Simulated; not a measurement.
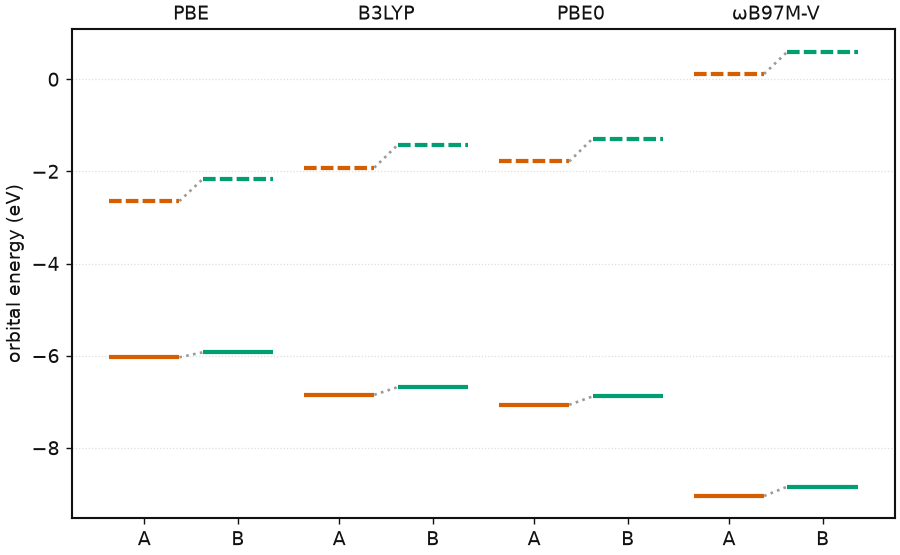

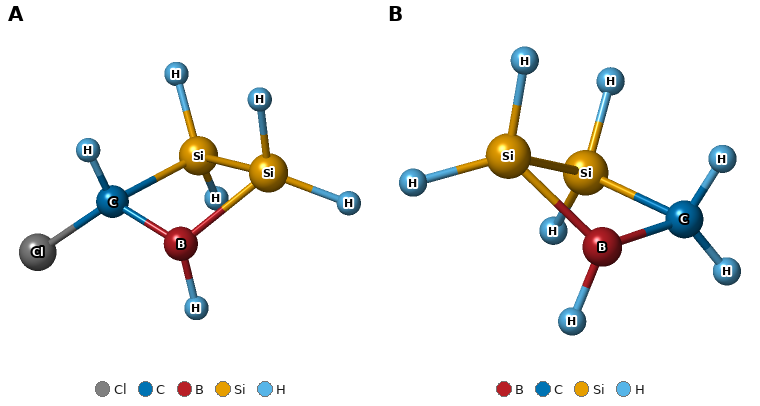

One change: A, CH₆BClSi₂ (SMILES Cl[C@H]1B[SiH2][SiH2]1), becomes B, CH₇BSi₂ (SMILES B1C[SiH2][SiH2]1). Cl on C is replaced by H. HOMO (solid) and LUMO (dashed) computed in def2-TZVPP at PBE0-D4/def2-TZVP geometries, both minima by their frequencies, gas phase. Empty levels above zero depend strongly on the basis.

Question: What does the change do to HOMO and LUMO?

Answer: PBE: the HOMO rises by 0.11 eV, the LUMO rises by 0.48 eV, and the separation goes from 3.39 to 3.76 eV. B3LYP: the HOMO rises by 0.17 eV, the LUMO rises by 0.49 eV, and the separation goes from 4.93 to 5.26 eV. PBE0: the HOMO rises by 0.18 eV, the LUMO rises by 0.50 eV, and the separation goes from 5.28 to 5.60 eV. ωB97M-V: the HOMO rises by 0.20 eV, the LUMO rises by 0.49 eV, and the separation goes from 9.16 to 9.44 eV.

Question: Do the functionals agree on the effect?

Answer: They agree on the direction for both levels; the HOMO shift lies between 0.11 and 0.20 eV and the LUMO shift between 0.48 and 0.50 eV, while the separations themselves differ by up to 5.8 eV between functionals.
